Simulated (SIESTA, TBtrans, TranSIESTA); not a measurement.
# Green-function transport: Ir(111) with the stacking steps - + - + -, part 3 of 4

Aim: how much does the transmission of Ir(111) with the stacking steps - + - + - hang on the level of theory, and what does each level cost? The current runs along the third cell vector; the first and last atoms are layers of the leads.

SIESTA 5.4.2, TranSIESTA 5.4.2 and TBtrans 5.4.2; PBE, numerical atomic orbitals (DZP), PseudoDojo norm-conserving files converted to PSML; other levels are named step by step (the session's first sound run).

So far, transmission at the Fermi level: step 4 (transmission at zero bias, case PBE, DZP) 1.31. Also open channels of the lead: step 4 1.69.

## (5) The junction at zero bias, case energy shift 0.02 Ry

This step: PBE, numerical atomic orbitals (DZP), PseudoDojo norm-conserving files converted to PSML; open system by non-equilibrium Green functions (TranSIESTA 5.4.2).

Changed here: energy shift 0.02 Ry. The energy shift sets how far the orbitals reach: a smaller one gives longer tails, which matter for tunnelling. The electrode was run again at this level first.

Contents of DEV.fdf:

```
SystemLabel DEV
NumberOfAtoms 18
NumberOfSpecies 1
%block ChemicalSpeciesLabel
  1 77 Ir
%endblock ChemicalSpeciesLabel
LatticeConstant 1.0 Ang
%block LatticeVectors
  2.736503 0.000000 0.000000
  1.368252 2.369881 0.000000
  0.000000 0.000000 40.218220
%endblock LatticeVectors
AtomicCoordinatesFormat Ang
%block AtomicCoordinatesAndAtomicSpecies
  0.000000 0.000000 1.117173 1
  1.368252 0.789960 3.351518 1
  2.736503 1.579921 5.585864 1
  0.000000 0.000000 7.820209 1
  1.368252 0.789960 10.054555 1
  2.736503 1.579921 12.288900 1
  1.368252 0.789960 14.523246 1
  2.736503 1.579921 16.757592 1
  1.368252 0.789960 18.991937 1
  2.736503 1.579921 21.226283 1
  1.368252 0.789960 23.460628 1
  2.736503 1.579921 25.694974 1
  0.000000 0.000000 27.929319 1
  1.368252 0.789960 30.163665 1
  2.736503 1.579921 32.398010 1
  0.000000 0.000000 34.632356 1
  1.368252 0.789960 36.866701 1
  2.736503 1.579921 39.101047 1
%endblock AtomicCoordinatesAndAtomicSpecies
XC.Functional GGA
XC.Authors PBE
PAO.BasisSize DZP
PAO.EnergyShift 0.02 Ry
PAO.SplitNorm 0.15
Mesh.Cutoff 300 Ry
ElectronicTemperature 300 K
Spin non-polarized
MaxSCFIterations 200
SCF.MustConverge true
SCF.DM.Tolerance 0.002
SCF.H.Tolerance 0.03 eV
TS.SCF.DM.Tolerance 0.0001
TS.SCF.H.Tolerance 2.205e-04 Ry
SCF.Mixer.Method Pulay
SCF.Mixer.Weight 0.05
SCF.Mixer.History 10
WriteMullikenPop 1
%block kgrid.MonkhorstPack
  10 0 0 0.0
  0 10 0 0.0
  0 0 2 0.0
%endblock kgrid.MonkhorstPack
%block TS.Elecs
  Left
  Right
%endblock TS.Elecs
%block TS.Elec.Left
  HS ELEC.TSHS
  DM-init bulk
  chemical-potential Left
  semi-inf-direction -A3
  electrode-position 1
  bulk true
  Eta 0.0001 eV
  Out-of-core true
  tbt.Out-of-core false
%endblock TS.Elec.Left
%block TS.Elec.Right
  HS ELEC.TSHS
  DM-init bulk
  chemical-potential Right
  semi-inf-direction +A3
  electrode-position end -1
  bulk true
  Eta 0.0001 eV
  Out-of-core true
  tbt.Out-of-core false
%endblock TS.Elec.Right
%block TS.ChemPots
  Left
  Right
%endblock TS.ChemPots
%block TS.ChemPot.Left
  mu V/2
  contour.eq
    begin
      C-Left
      T-Left
    end
%endblock TS.ChemPot.Left
%block TS.Contour.C-Left
  part circle
  from -120.0 eV + V/2 to -10 kT + V/2
  points 40
  method g-legendre
%endblock TS.Contour.C-Left
%block TS.Contour.T-Left
  part tail
  from prev to inf
  points 10
  method g-fermi
%endblock TS.Contour.T-Left
%block TS.ChemPot.Right
  mu -V/2
  contour.eq
    begin
      C-Right
      T-Right
    end
%endblock TS.ChemPot.Right
%block TS.Contour.C-Right
  part circle
  from -120.0 eV - V/2 to -10 kT - V/2
  points 40
  method g-legendre
%endblock TS.Contour.C-Right
%block TS.Contour.T-Right
  part tail
  from prev to inf
  points 10
  method g-fermi
%endblock TS.Contour.T-Right
TS.Elecs.Neglect.Principal true
TS.Contours.Eq.Pole 2.5 eV
%block TS.Contours.nEq
  neq
%endblock TS.Contours.nEq
%block TS.Contour.nEq.neq
  part line
  from -|V|/2 - 5 kT to |V|/2 + 5 kT
  delta 0.02 eV
  method mid-rule
%endblock TS.Contour.nEq.neq
Diag.ParallelOverK true
SaveElectrostaticPotential true
DM.UseSaveDM true
SolutionMethod transiesta
TS.Voltage 0 eV
TS.SCF.dQ.Converge false
TS.Contours.nEq.Eta 0.005 eV
```

Command:

```sh
$ OMP_NUM_THREADS=1 mpirun -n 4 siesta DEV.fdf > short.scf0.out
```

What it wrote:

```text
[...]
initatomlists: Number of atoms, orbitals, and projectors:     18   342   576
siesta: k-grid: Number of k-points = 116
ts: Voltage                                         =    0.0000 Volts
Attempting to read DM, EDM from TSDE file... Failed...
Attempting to read DM from file... Failed...
InitMesh: MESH = 30 x 30 x 432 = 388800
[...]
iscf     Eharris(eV)        E_KS(eV)     FreeEng(eV)     dDmax    Ef(eV) dHmax(eV)
[...]
ts-scf:   11   -62556.010594   -62556.008673   -62556.008673  0.000099 -1.673291  0.077553
[...]
ts-scf:   13   -62556.011251   -62556.008686   -62556.008686  0.000058 -1.673291  0.004563
ts-q:   203.358    50.357     0.642    50.357     0.643  0.873E-03
ts-scf:   14   -62556.011686   -62556.010234   -62556.010234  0.000066 -1.673291  0.001962
[...]
SCF Convergence by DM+H criterion
max |DM_out - DM_in|         :     0.0000660999
max |H_out - H_in|      (eV) :     0.0019624288
     Q(TS) - Q(dev)          :     0.0008727629
SCF cycle converged after 14 iterations
Total charge                  [Q]  :    306.00087
Excess charge                [dQ]  :  8.72763E-04
siesta:         Total =  -56367.051277
siesta:         Fermi =      -1.673291
Job completed
```

Elapsed: 3.4 min, on 4 MPI ranks of Arm Neoverse V1, shared host; peak memory 0.94 GiB.

The open region is not held to a fixed charge; it ends 8.7e-4 electron over neutrality, which is small.

## (6) T(E) at 0 V, case energy shift 0.02 Ry

This step: PBE, numerical atomic orbitals (DZP), PseudoDojo norm-conserving files converted to PSML; open system by non-equilibrium Green functions (TBtrans 5.4.2).

Contents of TBT.fdf:

```
TS.Voltage 0 eV
%block TBT.k
  18 0 0 0.0
  0 18 0 0.0
  0 0 1 0.0
%endblock TBT.k
%block TBT.Contour.line
  from -1.02 eV to 1.02 eV
  delta 0.04 eV
  method mid-rule
%endblock TBT.Contour.line
TBT.T.Bulk true
TBT.DOS.Gf true
TBT.T.Eig 0
TBT.Elecs.Eta 0.0001 eV
%include DEV.fdf
```

Command:

```sh
$ OMP_NUM_THREADS=1 mpirun -n 4 tbtrans TBT.fdf > short.tbt0.out
```

What it wrote:

```text
[set-up: chosen lines alone; mixer, timer, moment and ruler lines and repeats of a warning are left out throughout]
                           *  WELCOME TO TBtrans  *
reinit: Reading from file TBT.fdf
reinit: System Label: DEV
tbt: Number of transport k-points = 164
tbt: Electronic temperature (reference)             =  300.0000 K
tbt: No applied bias
tbt:           >> Electrodes <<
tbt: >> Left
tbt:   Chemical shift                               =    0.000000 eV
tbt:   Electronic temperature                       =  300.000000 K
[...]
tbt:   Electronic temperature                       =  300.000000 K
tbt:   Electrode self-energy imaginary Eta          =  0.1000E-03 eV
ts:              >> TBtrans contour <<
 Left principal cell is perfect!
 Right principal cell is perfect!
Region (12): [A]-device
  [ 4 -- 15 ]
  [ 1 -- 3 ]
  [ 4 -- 5 ]
  [ 16 -- 18 ]
  [ 14 -- 15 ]
Region (7): [TRI] device region
tbt: [memory] sum of electrode and sparse: 7.625 MB
tbt: Estimated file size of DEV.TBT.nc: 11.018 MB
[...]
Currents (ensure entire Fermi function window):
Left -> Right, V [V] / I [A]:  0.00000     V /  0.00000     A
Left -> Right, V [V] / P [W]:  0.00000     V /  0.00000     W
```

Elapsed: 57 s, on 4 MPI ranks; peak memory 0.19 GiB.

One spin. Transmission against energy, zero at the Fermi level:

```
energy (eV)  transmission
     -1.000         0.849
     -0.840         0.921
     -0.680         0.970
     -0.640          1.02
     -0.520         0.966
     -0.400          1.02
     -0.240          1.09
     -0.080          1.26
      0.000          1.31
      0.080          1.34
      0.240          1.33
      0.400          1.38
      0.440          1.44
      0.520          1.36
      0.680          1.31
      0.840         0.981
      1.000         0.712
```

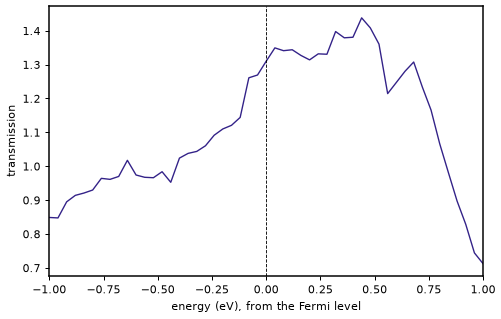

Transmission against energy.

The conductance is 1.31 G0, within 0.5 % of that of the case PBE, DZP. Per area that is a resistance of 6.4e-4 Ω µm², or 0.132 fΩ m² once the contact resistance of the lead's 1.642 channels (thermal mean) is taken off.

## (7) Self-consistent junction, 0 V, case periodic cell

This step: PBE, numerical atomic orbitals (DZP), PseudoDojo norm-conserving files converted to PSML; periodic run of the junction (SIESTA 5.4.2).

Changed here: periodic cell. A periodic run needs no contour and no self-energies in its cycle; at zero bias it agrees with the open one where the leads screen well.

DEV.fdf, as its differences from that of step 5:

```diff
@@ -36,3 +36,3 @@
 PAO.BasisSize DZP
-PAO.EnergyShift 0.02 Ry
+PAO.EnergyShift 0.01 Ry
 PAO.SplitNorm 0.15
@@ -43,6 +43,4 @@
 SCF.MustConverge true
-SCF.DM.Tolerance 0.002
-SCF.H.Tolerance 0.03 eV
-TS.SCF.DM.Tolerance 0.0001
-TS.SCF.H.Tolerance 2.205e-04 Ry
+SCF.DM.Tolerance 0.0001
+SCF.H.Tolerance 0.001 eV
 SCF.Mixer.Method Pulay
@@ -140,5 +138,3 @@
 DM.UseSaveDM true
-SolutionMethod transiesta
-TS.Voltage 0 eV
-TS.SCF.dQ.Converge false
-TS.Contours.nEq.Eta 0.005 eV
+SolutionMethod diagon
+TS.HS.Save true
```

Command:

```sh
$ OMP_NUM_THREADS=1 mpirun -n 4 siesta DEV.fdf > periodic.scf0.out
```

What it wrote:

```text
[...]
initatomlists: Number of atoms, orbitals, and projectors:     18   342   576
siesta: k-grid: Number of k-points = 116
Attempting to read DM from file... Failed...
InitMesh: MESH = 30 x 30 x 432 = 388800
[...]
iscf     Eharris(eV)        E_KS(eV)     FreeEng(eV)     dDmax    Ef(eV) dHmax(eV)
[...]
scf:   29   -56383.664312   -56383.664312   -56383.710808  0.000063 -1.280230  0.001370
   scf:   30   -56383.664311   -56383.664312   -56383.710808  0.000042 -1.280349  0.003889
   scf:   31   -56383.664312   -56383.664312   -56383.710808  0.000010 -1.280371  0.001085
   scf:   32   -56383.664312   -56383.664312   -56383.710808  0.000030 -1.280426  0.000715
[...]
SCF Convergence by DM+H criterion
max |DM_out - DM_in|         :     0.0000304049
max |H_out - H_in|      (eV) :     0.0007151031
SCF cycle converged after 32 iterations
siesta:         Total =  -56383.664312
siesta:         Fermi =      -1.280426
Job completed
```

The job ended after 3 min (4 MPI ranks; peak memory 1 GiB).

Counted from each run's Fermi level, the end layer's on-site energies lie 0.0059 eV from those of the bulk electrode, a small step on average.

## (8) T(E) at 0 V, case periodic cell

This step: PBE, numerical atomic orbitals (DZP), PseudoDojo norm-conserving files converted to PSML; Hamiltonian of the periodic cell between leads' self-energies (TBtrans 5.4.2).

TBT.fdf, as its differences from that of step 6:

```diff
@@ -1,2 +1,3 @@
 TS.Voltage 0 eV
+TBT.HS DEV.TSHS
 %block TBT.k
```

Command:

```sh
$ OMP_NUM_THREADS=1 mpirun -n 4 tbtrans TBT.fdf > periodic.tbt0.out
```

What it wrote:

```text
[set-up: chosen lines alone; mixer, timer, moment and ruler lines and repeats of a warning are left out throughout]
                           *  WELCOME TO TBtrans  *
reinit: Reading from file TBT.fdf
reinit: System Label: DEV
tbt: Number of transport k-points = 164
tbt: Electronic temperature (reference)             =  300.0000 K
tbt: No applied bias
tbt:           >> Electrodes <<
tbt: >> Left
tbt:   Chemical shift                               =    0.000000 eV
tbt:   Electronic temperature                       =  300.000000 K
[...]
tbt:   Electronic temperature                       =  300.000000 K
tbt:   Electrode self-energy imaginary Eta          =  0.1000E-03 eV
ts:              >> TBtrans contour <<
 Left principal cell is perfect!
 Right principal cell is perfect!
Region (12): [A]-device
  [ 4 -- 15 ]
  [ 1 -- 3 ]
  [ 4 -- 5 ]
  [ 16 -- 18 ]
  [ 14 -- 15 ]
Region (7): [TRI] device region
tbt: [memory] sum of electrode and sparse: 9.628 MB
tbt: Estimated file size of DEV.TBT.nc: 11.018 MB
[...]
Currents (ensure entire Fermi function window):
Left -> Right, V [V] / I [A]:  0.00000     V /  0.00000     A
Left -> Right, V [V] / P [W]:  0.00000     V /  0.00000     W
```

Wall time 58 s (4 MPI ranks); peak memory 0.25 GiB.

One spin. The transmission by energy, zero at the Fermi level:

```
energy (eV)  transmission
     -1.000         0.865
     -0.880         0.918
     -0.760         0.958
     -0.640          1.04
     -0.520         0.973
     -0.400          1.03
     -0.280          1.06
     -0.160          1.13
     -0.040          1.29
      0.000          1.30
      0.040          1.35
      0.160          1.33
      0.280          1.32
      0.400          1.37
      0.440          1.43
      0.520          1.34
      0.640          1.28
      0.680          1.32
      0.760          1.17
      0.880         0.918
      1.000         0.715
```

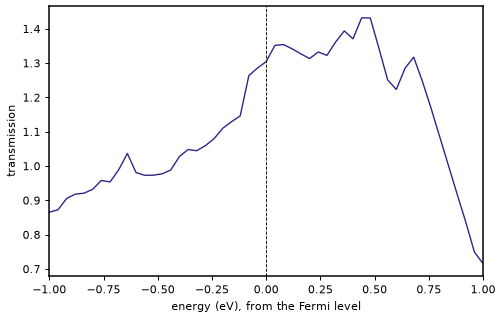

Transmission, plotted against energy.

The conductance is 1.31 G0, within 0.5 % of that of the case PBE, DZP. Per area that is a resistance of 6.4e-4 Ω µm², or 0.133 fΩ m² once the contact resistance of the lead's 1.650 channels (thermal mean) is taken off.

## (9) Self-consistent junction, 0 V, case two zetas on s and p semicore shells

This step: PBE, numerical atomic orbitals (DZP), PseudoDojo norm-conserving files converted to PSML; open system by non-equilibrium Green functions (TranSIESTA 5.4.2).

Changed here: two zetas on s and p semicore shells. A second zeta on the semicore shells lowers the energy and can shift d bands. The electrode was run again at this level first.

DEV.fdf, as its differences from that of step 7:

```diff
@@ -43,4 +43,6 @@
 SCF.MustConverge true
-SCF.DM.Tolerance 0.0001
-SCF.H.Tolerance 0.001 eV
+SCF.DM.Tolerance 0.002
+SCF.H.Tolerance 0.03 eV
+TS.SCF.DM.Tolerance 0.0001
+TS.SCF.H.Tolerance 2.205e-04 Ry
 SCF.Mixer.Method Pulay
@@ -49,2 +51,13 @@
 WriteMullikenPop 1
+%block PAO.Basis
+Ir 4
+  n=5 0 2
+    0.0 0.0
+  n=6 0 2 P 1
+    0.0 0.0
+  n=5 1 2
+    0.0 0.0
+  n=5 2 2
+    0.0 0.0
+%endblock PAO.Basis
 %block kgrid.MonkhorstPack
@@ -138,3 +151,5 @@
 DM.UseSaveDM true
-SolutionMethod diagon
-TS.HS.Save true
+SolutionMethod transiesta
+TS.Voltage 0 eV
+TS.SCF.dQ.Converge false
+TS.Contours.nEq.Eta 0.005 eV
```

Command:

```sh
$ OMP_NUM_THREADS=1 mpirun -n 4 siesta DEV.fdf > semicore.scf0.out
```

What it wrote:

```text
[...]
initatomlists: Number of atoms, orbitals, and projectors:     18   414   576
siesta: k-grid: Number of k-points = 116
ts: Voltage                                         =    0.0000 Volts
Attempting to read DM, EDM from TSDE file... Failed...
Attempting to read DM from file... Failed...
InitMesh: MESH = 30 x 30 x 432 = 388800
[...]
iscf     Eharris(eV)        E_KS(eV)     FreeEng(eV)     dDmax    Ef(eV) dHmax(eV)
[...]
ts-scf:   17   -62594.554558   -62594.563791   -62594.563791  0.000109 -2.483335  0.005706
[...]
ts-scf:   19   -62594.563098   -62594.564234   -62594.564234  0.000017 -2.483335  0.004188
ts-q:   203.565    50.565     0.435    50.565     0.436  0.121E-02
ts-scf:   20   -62594.562285   -62594.563234   -62594.563234  0.000016 -2.483335  0.001986
[...]
SCF Convergence by DM+H criterion
max |DM_out - DM_in|         :     0.0000164238
max |H_out - H_in|      (eV) :     0.0019859040
     Q(TS) - Q(dev)          :     0.0012058244
SCF cycle converged after 20 iterations
Total charge                  [Q]  :    306.00121
Excess charge                [dQ]  :  1.20582E-03
siesta:         Total =  -56386.674580
siesta:         Fermi =      -2.483335
Job completed
```

Wall time 5.6 min (4 MPI ranks); peak memory 1.1 GiB.

The open region is not held to a fixed charge; it ends 0.0012 electron over neutrality, which is small.

## (10) T(E) at 0 V, case two zetas on s and p semicore shells

This step: PBE, numerical atomic orbitals (DZP), PseudoDojo norm-conserving files converted to PSML; open system by non-equilibrium Green functions (TBtrans 5.4.2).

TBT.fdf, as its differences from that of step 8:

```diff
@@ -1,3 +1,2 @@
 TS.Voltage 0 eV
-TBT.HS DEV.TSHS
 %block TBT.k
```

Command:

```sh
$ OMP_NUM_THREADS=1 mpirun -n 4 tbtrans TBT.fdf > semicore.tbt0.out
```

What it wrote:

```text
[set-up: chosen lines alone; mixer, timer, moment and ruler lines and repeats of a warning are left out throughout]
                           *  WELCOME TO TBtrans  *
reinit: Reading from file TBT.fdf
reinit: System Label: DEV
tbt: Number of transport k-points = 164
tbt: Electronic temperature (reference)             =  300.0000 K
tbt: No applied bias
tbt:           >> Electrodes <<
tbt: >> Left
tbt:   Chemical shift                               =    0.000000 eV
tbt:   Electronic temperature                       =  300.000000 K
[...]
tbt:   Electronic temperature                       =  300.000000 K
tbt:   Electrode self-energy imaginary Eta          =  0.1000E-03 eV
ts:              >> TBtrans contour <<
 Left principal cell is perfect!
 Right principal cell is perfect!
Region (12): [A]-device
  [ 4 -- 15 ]
  [ 1 -- 3 ]
  [ 4 -- 5 ]
  [ 16 -- 18 ]
  [ 14 -- 15 ]
Region (7): [TRI] device region
tbt: [memory] sum of electrode and sparse: 10.700 MB
tbt: Estimated file size of DEV.TBT.nc: 13.315 MB
[...]
Currents (ensure entire Fermi function window):
Left -> Right, V [V] / I [A]:  0.00000     V /  0.00000     A
Left -> Right, V [V] / P [W]:  0.00000     V /  0.00000     W
```

Elapsed: 94 s, on 4 MPI ranks; peak memory 0.21 GiB.

One spin. The transmission by energy, zero at the Fermi level:

```
energy (eV)  transmission
     -1.000         0.857
     -0.880         0.916
     -0.760         0.951
     -0.640          1.03
     -0.520         0.980
     -0.400          1.03
     -0.280          1.06
     -0.160          1.13
     -0.040          1.28
      0.000          1.30
      0.040          1.35
      0.160          1.32
      0.280          1.32
      0.400          1.37
      0.440          1.43
      0.520          1.34
      0.640          1.29
      0.680          1.32
      0.760          1.17
      0.880         0.943
      1.000         0.715
```

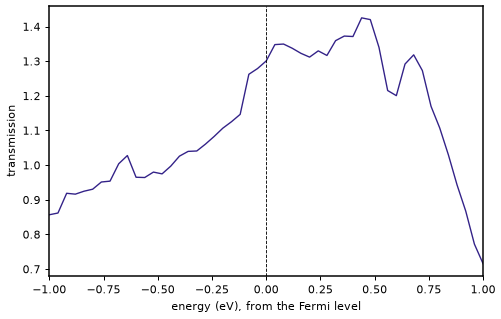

Transmission against energy.

The conductance is 1.30 G0, within 0.5 % of that of the case PBE, DZP. Per area that is a resistance of 6.4e-4 Ω µm², or 0.134 fΩ m² once the contact resistance of the lead's 1.649 channels (thermal mean) is taken off.

## (11) Self-consistent junction, 0 V, case basis DZ

This step: PBE, numerical atomic orbitals (DZ), PseudoDojo norm-conserving files converted to PSML; open system by non-equilibrium Green functions (TranSIESTA 5.4.2).

Changed here: basis DZ. A smaller basis is cheaper as a rule and a larger one more complete; the conductance shows what that is worth. The electrode was run again at this level first.

DEV.fdf, as its differences from that of step 9:

```diff
@@ -35,3 +35,3 @@
 XC.Authors PBE
-PAO.BasisSize DZP
+PAO.BasisSize DZ
 PAO.EnergyShift 0.01 Ry
@@ -51,13 +51,2 @@
 WriteMullikenPop 1
-%block PAO.Basis
-Ir 4
-  n=5 0 2
-    0.0 0.0
-  n=6 0 2 P 1
-    0.0 0.0
-  n=5 1 2
-    0.0 0.0
-  n=5 2 2
-    0.0 0.0
-%endblock PAO.Basis
 %block kgrid.MonkhorstPack
```

Command:

```sh
$ OMP_NUM_THREADS=1 mpirun -n 4 siesta DEV.fdf > dz.scf0.out
```

What it wrote:

```text
[...]
initatomlists: Number of atoms, orbitals, and projectors:     18   288   576
siesta: k-grid: Number of k-points = 116
ts: Voltage                                         =    0.0000 Volts
Attempting to read DM, EDM from TSDE file... Failed...
Attempting to read DM from file... Failed...
InitMesh: MESH = 30 x 30 x 432 = 388800
[...]
iscf     Eharris(eV)        E_KS(eV)     FreeEng(eV)     dDmax    Ef(eV) dHmax(eV)
[...]
ts-scf:   13   -62605.295064   -62605.294198   -62605.294198  0.000300 -1.925936  0.004994
[...]
ts-scf:   15   -62605.295725   -62605.295135   -62605.295135  0.000264 -1.925936  0.001609
ts-q:   204.066    51.064    -0.068    51.064    -0.063  0.341E-04
ts-scf:   16   -62605.294781   -62605.294952   -62605.294952  0.000052 -1.925936  0.002141
[...]
SCF Convergence by DM+H criterion
max |DM_out - DM_in|         :     0.0000522981
max |H_out - H_in|      (eV) :     0.0021405812
     Q(TS) - Q(dev)          :     0.0000341158
SCF cycle converged after 16 iterations
Total charge                  [Q]  :    306.00003
Excess charge                [dQ]  :  3.41158E-05
siesta:         Total =  -56361.617789
siesta:         Fermi =      -1.925936
Job completed
```

Run time: 2.1 min. Hardware: 4 MPI ranks; peak memory 0.88 GiB.

The open region is not held to a fixed charge; it ends 3.4e-5 electron over neutrality, which is small.

(Continued in part 4 of 4.)

[Logs are printed without paths, hosts, clocks, repeated set-up lines and the standing remarks that a program may print on its own settings, such as how far it seeks lower states.]

[Hosts, paths, dates, database ids (printed as entryN), source tags and the programs' standing remarks are cut or masked in the printed files.]

[The hand estimate by Mott's formula is printed only where it lies within 25 % of the full integral.]
